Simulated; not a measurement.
**HfN: geometry relaxation (part 1 of 2)**

System: HfN (P-6m2, 2 atoms in the cell).
Method: DFT, PBE, plane waves, PAW.

The run did not end well. Figures and captions count atoms from 1; the log counts them from 0 in places.

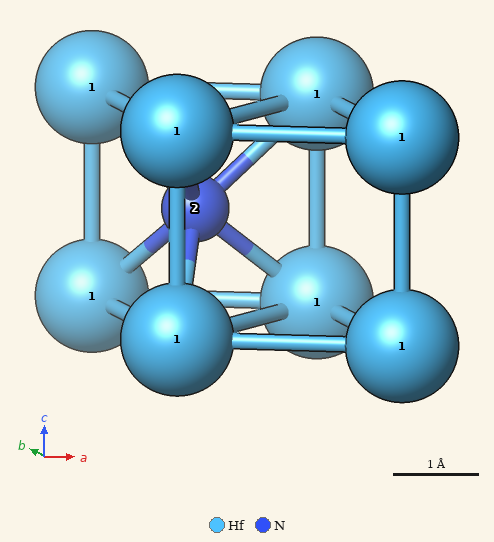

Figure 1. The starting structure (ball-and-stick view of the cell of the calculation, seen slightly off an axis; atoms are numbered from 1 in the order of the input). Near neighbours in the crystal (not all of them lie inside the picture): Hf has 8 Hf at 2.51 to 2.67 Å and 6 N at 1.99 Å; N has 6 Hf at 1.99 Å.

Input:
```yaml
crystal:
  lattice:
    - [2.6726133519, 0.0, 0.0]
    - [-1.336306676, 2.3145510573, 0.0]
    - [0.0, 0.0, 2.5086483643]
  atoms:
    - { symbol: Hf, position: [0.0, 0.0, 0.0] }
    - { symbol: "N", position: [0.3333333333, 0.6666666667, 0.5] }
kpoints:
  mp_grid: { grid: [16, 16, 14] }
scf:
  occupations: { method: fermi_dirac, width: 0.1 }
  lower_state_search: full
  initial_density: { chi_scale: 0.0 }
hamiltonian:
  xc: pbe
  pseudopotentials: { kind: paw }
output:
  forces: true
  stress: true
relax:
  f_tol: 0.005
  max_steps: 30
  cell: { stress_tol: 0.29, fix: [volume] }
basis:
  ecutwfc: "450 eV"
```

Machine: 1 thread of Intel Xeon (Sapphire Rapids), 64 GiB of memory available, shared host.

Launched with:
```bash
dft run input.yaml --threads 1 --pin off --max-ram 2048MiB --backend cpu --events-out ev --progress --plain --runs-dir out
```

Output:
```
the run goes by scf.lower_state_search full: where its kind and settings allow, a search for a lower-energy state can add stability tests and further SCF calculations, which can take many times as long as the SCF (see the manual's entry of the key); standard usually adds fewer, off none
Engine: dft, x86_64-unknown-linux-gnu
Pseudopotentials: kind: paw
Pseudopotential: Hf, paw, valence charge 26, recommended cutoff 420 eV (normal), Hf.paw
Pseudopotential: N, paw, valence charge 5, recommended cutoff 420 eV (normal), N.paw
Functional definition: PBE
  parameter kappa = 0.804
  parameter beta = 0.06672455060314922
  exchange = pbe_x(kappa = kappa, mu = beta*pi^2/3)
  correlation = pbe_c(beta = beta)
Crystal: 2 atoms, lattice volume = 15.518 Å³
Basis set: ecut = 450 eV, 333 PW (Γ), exchange–correlation on 40×40×36 points (8 copies of the dense FFT grid, shifted against one another)
Bands: 20, of which v1, the nominal top of the filled ones, is band 16 counted from 1 (15 counted from 0)
Symmetry: 12 space group operations
Space group: P-6m2 (ITA 187), of the structure as read, at distance tolerance 2.5e-5 Å
k-points: 240 of 3584 (time reversal used)
Non-local potential: Hf, projectors of the file, l = 0: 3, l = 1: 2, l = 2: 2, l = 3: 3
Non-local potential: N, projectors of the file, l = 0: 2, l = 1: 2, l = 2: 1
PAW form: soft (Blöchl's): semilocal exchange-correlation on the pseudo side does not see the compensation charge
PAW one-centre angular grid: Hf, 590 points (default); XC on 64 Gauss nodes
PAW one-centre angular grid: N, 110 points (default); XC on 64 Gauss nodes
Initial density: superposition of atomic densities (chi_scale 0, normalization cell)
Initial wavefunctions: pseudopotential atomic-orbital guess
Functional: x = pbe(κ = 0.804, μ = 0.2195149727645171), c = pbe(β = 0.06672455060314922)
SCF iter   1: F=—  HF=-16105.426591 eV  |F-HF|=—  |Δ(HF+E_count)|=         —  Δρ=2.20e-1  dr2=7.64e0  ethr=3.10e-3  ⟨swp⟩=4.9  Hψ=21481  notcnv=0
preconditioner: auto → none  [metal: Δε(μ)=0.009 eV  Ē_g=20.573 eV  σ=0.100 eV  W_gap=0.02  n_scr=8 (ndim 8)  ℏωp=50.8 eV  f_vac=0.000  D(μ)=0.82/eV (n_scr^D=8)  sad-step TF]
SCF iter   2: F=—  HF=-16103.363711 eV  |F-HF|=—  |Δ(HF+E_count)|=    2.06e0  Δρ=7.49e-2  dr2=9.41e-1  ethr=3.10e-3  ⟨swp⟩=3.1  Hψ=11491  notcnv=0
SCF iter   3: F=—  HF=-16103.096700 eV  |F-HF|=—  |Δ(HF+E_count)|=   2.67e-1  Δρ=1.98e-2  dr2=3.20e-2  ethr=3.04e-3  ⟨swp⟩=2.1  Hψ=10340  notcnv=0
SCF iter   4: F=—  HF=-16103.081624 eV  |F-HF|=—  |Δ(HF+E_count)|=   1.51e-2  Δρ=1.18e-2  dr2=8.95e-3  ethr=1.03e-4  ⟨swp⟩=2.3  Hψ=11323  notcnv=0
SCF iter   5: F=—  HF=-16103.083032 eV  |F-HF|=—  |Δ(HF+E_count)|=   1.41e-3  Δρ=3.32e-3  dr2=5.87e-4  ethr=2.89e-5  ⟨swp⟩=2.1  Hψ=8228  notcnv=0
SCF iter   6: F=—  HF=-16103.083432 eV  |F-HF|=—  |Δ(HF+E_count)|=   3.99e-4  Δρ=7.05e-4  dr2=2.84e-5  ethr=1.89e-6  ⟨swp⟩=2.1  Hψ=8497  notcnv=0
SCF iter   7: F=—  HF=-16103.083476 eV  |F-HF|=—  |Δ(HF+E_count)|=   4.43e-5  Δρ=8.49e-5  dr2=4.30e-7  ethr=9.16e-8  ⟨swp⟩=2.1  Hψ=8606  notcnv=0
SCF iter   8: F=-16103.083476 eV  HF=-16103.083476 eV  |F-HF|=7.71e-10  |Δ(HF+E_count)|=   2.01e-7  Δρ=6.40e-6  dr2=1.95e-9  ethr=3.23e-10  ⟨swp⟩=6.0  Hψ=22992  notcnv=0
SCF 1 converged in 8 iterations: F = -16103.083476 eV  dr2 = 1.95e-9
  greatest PAW one-centre occupation: 0.998 electrons in one spin orbital (limit 2), on the Hf atom at site 0 (counted from 0), in its partial waves of l = 0
relax step   1: F+E_penalty+E_count = -16103.08347638 eV  Δ(F+E_penalty+E_count) = +0.000e0 eV  max|allowed force component| = 1.850e-17 eV/Å  Δτ_max = 0.0000 Å  P = +260.756 GPa  Ω = 15.518 Å³  fix = [volume]  reactions: volume +260.756 GPa  (8 SCF iters, dr2 threshold 1.00e-7 eV, accepted)
Basis set: ecut = 450 eV, 339 PW (Γ), exchange–correlation on 40×40×36 points (8 copies of the dense FFT grid, shifted against one another)
Initial density: handed on by an earlier stage of this run
Initial wavefunctions: those handed on with the density
iter 1 solved again at ethr=6.04e-5 eV; its pass at ethr=3.10e-3 eV (dr2=1.87e-2 eV) is discarded
SCF iter   1: F=—  HF=-16103.168910 eV  |F-HF|=—  |Δ(HF+E_count)|=         —  Δρ=1.21e-2  dr2=1.93e-2  ethr=6.04e-5  ⟨swp⟩=1.9  Hψ=32785  notcnv=0
preconditioner: auto → none  [metal: Δε(μ)=0.053 eV  Ē_g=21.271 eV  σ=0.100 eV  W_gap=0.13  n_scr=8 (ndim 8)  ℏωp=50.8 eV  f_vac=0.000  D(μ)=0.79/eV (n_scr^D=8)]
SCF iter   2: F=—  HF=-16103.163184 eV  |F-HF|=—  |Δ(HF+E_count)|=   5.73e-3  Δρ=4.63e-3  dr2=2.12e-3  ethr=6.04e-5  ⟨swp⟩=2.1  Hψ=6471  notcnv=0
SCF iter   3: F=—  HF=-16103.162797 eV  |F-HF|=—  |Δ(HF+E_count)|=   3.87e-4  Δρ=8.48e-4  dr2=3.15e-5  ethr=6.83e-6  ⟨swp⟩=2.2  Hψ=7946  notcnv=0
SCF iter   4: F=—  HF=-16103.162795 eV  |F-HF|=—  |Δ(HF+E_count)|=   2.66e-6  Δρ=2.53e-4  dr2=4.55e-6  ethr=1.02e-7  ⟨swp⟩=2.0  Hψ=8543  notcnv=0
SCF iter   5: F=—  HF=-16103.162791 eV  |F-HF|=—  |Δ(HF+E_count)|=   3.52e-6  Δρ=6.23e-5  dr2=3.66e-7  ethr=1.47e-8  ⟨swp⟩=2.8  Hψ=9642  notcnv=0
SCF iter   6: F=-16103.162791 eV  HF=-16103.162791 eV  |F-HF|=2.34e-8  |Δ(HF+E_count)|=   1.03e-7  Δρ=1.27e-5  dr2=1.43e-8  ethr=6.45e-10  ⟨swp⟩=5.1  Hψ=20712  notcnv=0
SCF 2 converged in 6 iterations: F = -16103.162791 eV  dr2 = 1.43e-8
relax step   2: F+E_penalty+E_count = -16103.16279098 eV  Δ(F+E_penalty+E_count) = -7.931e-2 eV  max|allowed force component| = 4.626e-17 eV/Å  Δτ_max = 0.0000 Å  P = +253.370 GPa  Ω = 15.518 Å³  energy of the carried Pulay correction = -3.079e-5 eV  fix = [volume]  reactions: volume +253.370 GPa  (6 SCF iters, dr2 threshold 2.00e-7 eV, accepted)
iter 1 solved again at ethr=2.52e-6 eV; its pass at ethr=3.10e-3 eV (dr2=7.81e-4 eV) is discarded
SCF iter   1: F=—  HF=-16103.168721 eV  |F-HF|=—  |Δ(HF+E_count)|=         —  Δρ=2.48e-3  dr2=8.19e-4  ethr=2.52e-6  ⟨swp⟩=2.5  Hψ=28075  notcnv=0
preconditioner: auto → none  [metal: Δε(μ)=0.034 eV  Ē_g=21.275 eV  σ=0.100 eV  W_gap=0.08  n_scr=8 (ndim 8)  ℏωp=50.8 eV  f_vac=0.000  D(μ)=0.78/eV (n_scr^D=8)]
SCF iter   2: F=—  HF=-16103.168476 eV  |F-HF|=—  |Δ(HF+E_count)|=   2.45e-4  Δρ=9.13e-4  dr2=8.43e-5  ethr=2.52e-6  ⟨swp⟩=2.1  Hψ=6067  notcnv=0
SCF iter   3: F=—  HF=-16103.168466 eV  |F-HF|=—  |Δ(HF+E_count)|=   9.72e-6  Δρ=1.75e-4  dr2=1.35e-6  ethr=2.72e-7  ⟨swp⟩=2.2  Hψ=7942  notcnv=0
SCF iter   4: F=—  HF=-16103.168466 eV  |F-HF|=—  |Δ(HF+E_count)|=   2.34e-7  Δρ=6.71e-5  dr2=2.83e-7  ethr=4.36e-9  ⟨swp⟩=2.5  Hψ=9564  notcnv=0
iter 5 did not close the SCF: its close was put off for the readings that it lacked (scf_convergence_deferred on its scf_iter line)
SCF iter   5: F=-16103.168466 eV  HF=-16103.168466 eV  |F-HF|=7.78e-8  |Δ(HF+E_count)|=   1.05e-7  Δρ=2.82e-5  dr2=5.07e-8  ethr=9.14e-10  ⟨swp⟩=2.3  Hψ=8649  notcnv=0
SCF iter   6: F=-16103.168466 eV  HF=-16103.168466 eV  |F-HF|=4.27e-9  |Δ(HF+E_count)|=   1.55e-8  Δρ=6.23e-6  dr2=2.60e-9  ethr=1.64e-10  ⟨swp⟩=3.1  Hψ=20608  notcnv=0
SCF 3 converged in 6 iterations: F = -16103.168466 eV  dr2 = 2.60e-9
relax step   3: F+E_penalty+E_count = -16103.16846585 eV  Δ(F+E_penalty+E_count) = -5.675e-3 eV  max|allowed force component| = 1.758e-16 eV/Å  Δτ_max = 0.0000 Å  P = +254.822 GPa  Ω = 15.518 Å³  energy of the carried Pulay correction = -2.452e-5 eV  fix = [volume]  reactions: volume +254.822 GPa  (6 SCF iters, dr2 threshold 2.00e-7 eV, accepted)
Initial wavefunctions: pseudopotential atomic-orbital guess (no wavefunctions were taken with the density)
iter 1 solved again at ethr=2.28e-8 eV; its pass at ethr=3.10e-3 eV (dr2=7.07e-6 eV) is discarded
SCF iter   1: F=—  HF=-16103.168776 eV  |F-HF|=—  |Δ(HF+E_count)|=         —  Δρ=1.39e-4  dr2=2.50e-7  ethr=2.28e-8  ⟨swp⟩=5.1  Hψ=43237  notcnv=0
preconditioner: auto → none  [metal: Δε(μ)=0.027 eV  Ē_g=21.279 eV  σ=0.100 eV  W_gap=0.07  n_scr=8 (ndim 8)  ℏωp=50.8 eV  f_vac=0.000  D(μ)=0.79/eV (n_scr^D=8)]
SCF iter   2: F=—  HF=-16103.168785 eV  |F-HF|=—  |Δ(HF+E_count)|=   8.29e-6  Δρ=6.97e-5  dr2=5.91e-8  ethr=8.05e-10  ⟨swp⟩=2.3  Hψ=8214  notcnv=0
SCF iter   3: F=—  HF=-16103.168785 eV  |F-HF|=—  |Δ(HF+E_count)|=   3.02e-7  Δρ=8.17e-6  dr2=4.19e-9  ethr=1.91e-10  ⟨swp⟩=2.1  Hψ=8348  notcnv=0
iter 4 did not close the SCF: its close was put off for the readings that it lacked (scf_convergence_deferred on its scf_iter line)
SCF iter   4: F=-16103.168785 eV  HF=-16103.168785 eV  |F-HF|=1.46e-10  |Δ(HF+E_count)|=   4.60e-9  Δρ=1.97e-6  dr2=1.44e-10  ethr=1.35e-11  ⟨swp⟩=2.8  Hψ=9252  notcnv=0
iter 5 did not close the SCF: its close was put off for the readings that it lacked (scf_convergence_deferred on its scf_iter line)
SCF iter   5: F=-16103.168785 eV  HF=-16103.168785 eV  |F-HF|=3.64e-12  |Δ(HF+E_count)|=  2.24e-10  Δρ=3.21e-7  dr2=4.01e-12  ethr=1.00e-12  ⟨swp⟩=2.7  Hψ=8148  notcnv=0
SCF iter   6: F=-16103.168785 eV  HF=-16103.168785 eV  |F-HF|=3.64e-12  |Δ(HF+E_count)|=  7.28e-12  Δρ=7.13e-8  dr2=2.09e-13  ethr=1.00e-12  ⟨swp⟩=4.2  Hψ=19417  notcnv=0
SCF 4 converged in 6 iterations: F = -16103.168785 eV  dr2 = 2.09e-13
relax step   4: F+E_penalty+E_count = -16103.16878509 eV  Δ(F+E_penalty+E_count) = -3.192e-4 eV  max|allowed force component| = 1.480e-16 eV/Å  Δτ_max = 0.0000 Å  P = +254.855 GPa  Ω = 15.518 Å³  fix = [volume]  reactions: volume +254.855 GPa  stress off target by 7.01e-2 GPa on what of the cell is left free  SCF on the basis re-selected at this cell (its energy is not comparable with the rows above)  (6 SCF iters)
basis re-selected at this cell: Δ(F+E_penalty+E_count) = -3.192e-4 eV, ΔP = +0.032 GPa vs the last step (what re-selecting the basis moved, of the pressure what is left beyond the Pulay correction that the steps carried, after the strain that the cell walked since its last selection, with what the two solves' SCF thresholds leave and, on support functions, any second-order correction that the steps lacked; it is no measure of the basis error at this ecutwfc). This SCF's stress stands 7.01e-2 GPa from its target on what of the cell is left free (relax.cell.stress_tol is 2.90e-1 GPa) and its largest allowed force component is 1.48e-16 eV/Å (relax.f_tol is 5.00e-3 eV/Å): within both
SCF converged after 6 iterations
Free energy (F): -16103.168785 eV
Harris-Foulkes:  -16103.168785 eV  (|F-HF|=3.64e-12)
Internal energy: -16103.143493 eV  (E = F + TS)
E sigma→0 (E₀):  -16103.156139 eV
Entropy (-TS):   -0.025292 eV (-12.646 meV/atom)
Fermi energy:    34.268256 eV
--- Per-component energies (eV) ---
  E_band       = 544.954934
  E_kinetic    = 601.981339
  E_local      = -3627.277697  (includes V_loc(G=0)·N_el)
  E_nonlocal   = -1190.781972
  E_hartree    = 1871.291550
  E_xc         = -374.378178
  E_vxc        = -361.633997  (∫ρ·V_xc dr)
  E_paw        = -7066.654377  (= ΣΔE_a)
  E_vpaw       = 1380.084073  (= ΣTr[D̂ρ^β])
  E_aug_tail   = 0.000088  (compensation charges beyond the density's cutoff)
  E_ewald      = -6317.324247
  E_smearing   = -0.025292  (= −TS)
  E_closure    = 0.000000  (closes the sum)
  Σ components = -16103.168785   (vs F -16103.168785, Δ=0.00e0)
```

The run behind this (2 atoms in its input) was stopped at its time limit after 2.2 min of wall time on one thread of Intel Xeon Platinum 8488C (Sapphire Rapids). The machine was shared, so the time is rough. The program was a development build.
